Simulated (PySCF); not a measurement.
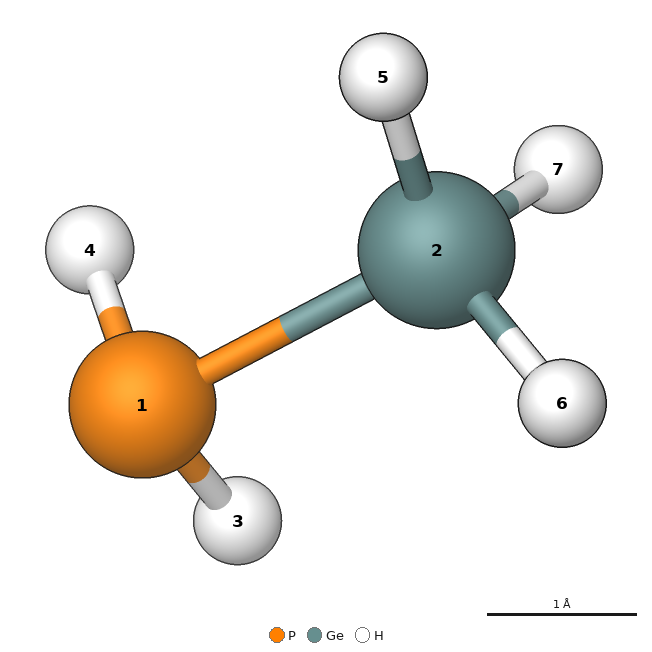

Atoms carry their numbers in the input. The geometry was computed by an optimisation with PBE0-D3(BJ)/def2-SVP. No frequency run is at hand to confirm it as a minimum.

Q: How are the neighbours of atom 2 arranged?

A: Ge2 has 4 neighbours (P1 at 2.33, H5 at 1.54, H6 at 1.54, H7 at 1.54 Å); the arrangement is tetrahedral.

Q: How are the neighbours of atom 1 arranged?

A: P1 has 3 neighbours (Ge2 at 2.33, H3 at 1.43, H4 at 1.43 Å); the arrangement is trigonal pyramidal.

Timing: the PBE0-D3(BJ)/def2-SVP geometry optimisation behind this (7 atoms in its input) took 9 s of wall time on one thread of Arm Neoverse V1, with a peak memory of 0.32 GiB. The host was shared with other jobs, which can slow a run.
